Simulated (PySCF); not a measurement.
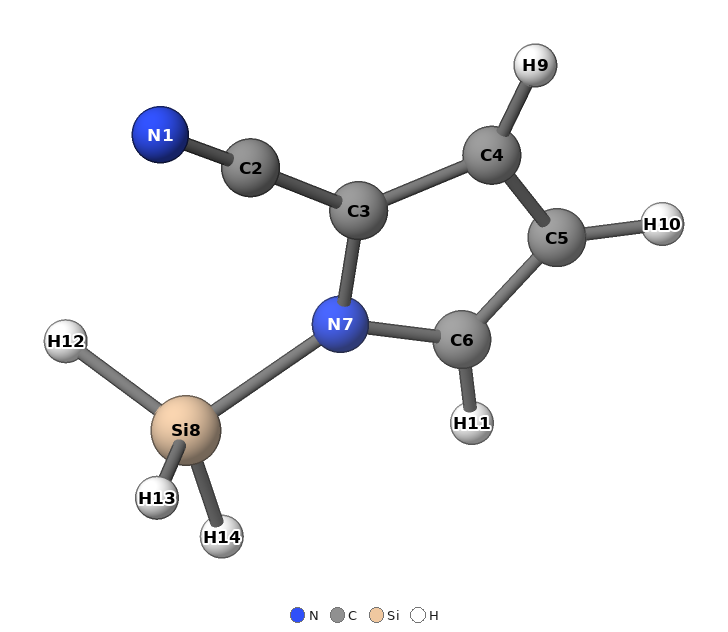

The geometry was computed by an optimisation with PBE0-D3(BJ)/def2-SVP. No frequency run is at hand to confirm it as a minimum. Properties computed with B3LYP/pcJ-1 indirect spin-spin coupling, non-relativistic, gas phase (PySCF 2.14.0). Isotopes: 13C, 1H, 15N, 29Si.

Give the spin–spin coupling constants of these pairs, with the number of bonds between them: C3/Si8, C4/N7, C5/N7, C6/Si8, N7/H13, N7/H11, N1/C4, C4/Si8, N7/H10.

```tsv
pair	bonds apart	J (Hz)
C3, Si8	2	−2.6
C4, N7	2	−4.2
C5, N7	2	−2.3
C6, Si8	2	−3.4
N7, H13	2	−4.1
N7, H11	2	−7.0
N1, C4	3	−1.1
C4, Si8	3	−2.4
N7, H10	3	−4.7
```

Run time: the B3LYP/pcJ-1 indirect spin-spin coupling run behind this (14 atoms in its input) took 2.6 min on one thread of Arm Neoverse N1, with a peak memory of 1.2 GiB. The host was shared, so the time is rough.
